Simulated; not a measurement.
System: CH$_{3}$FSi···HCl.

```xyz
8

Si   -0.1247    0.1562   -0.1631
H     1.7246   -0.1825    1.3102
Cl    2.7524   -0.3436    2.1169
C    -1.1774    1.5812   -0.8090
H    -2.2357    1.4229   -0.5554
H    -0.8587    2.5456   -0.3995
H    -1.1211    1.6291   -1.9061
F    -0.8282   -1.0950   -0.9143
```

These are results of an electronic-structure code, RKS PBE0-D4/6-31G*, not measurements.

> Predict the electron density and electron localisation function between the atoms.

Si1···H2 (2.39 Å): the density falls to about 0.18 e/Å³ on the way; the ELF dips to about 0.25 between them.
Si–F (1.62 Å): the density is about 1.1 e/Å³ at the midpoint; the ELF peaks at about 0.80 in the valence shell of F, 0.5 Å from its nucleus, and is about 0.50 at the midpoint.
C–Si (1.89 Å): ρ is about 0.97 e/Å³ halfway; the ELF peaks at about 0.95 between the atoms: localised, covalent bonding.
C–H (1.10 Å): ρ at the midpoint is about 1.9 e/Å³; the ELF climbs to about 1 towards the hydrogen, as it does in any bond to H; a covalent bond by its length.

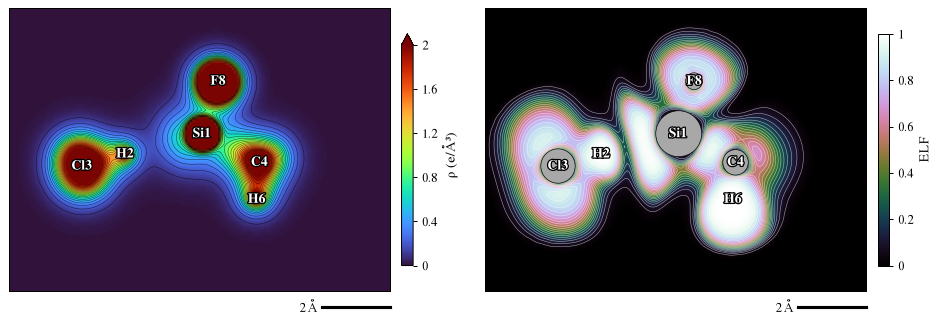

Computed electron density and electron localisation function on the plane of atoms C4, Si1 and F8, in this order. Grey discs cover the atomic cores in the ELF map. 

Run time: the PBE0-D4/6-31G* relaxation behind this (8 atoms in its input) took 93 s on one thread of Arm Neoverse V1, with a peak memory of 0.17 GiB. Command: `dft run input.yaml --threads 1 --pin off --max-ram 2048MiB --backend cpu --events-out ev --progress --plain --runs-dir out`. The host was shared, and the program was a development build.
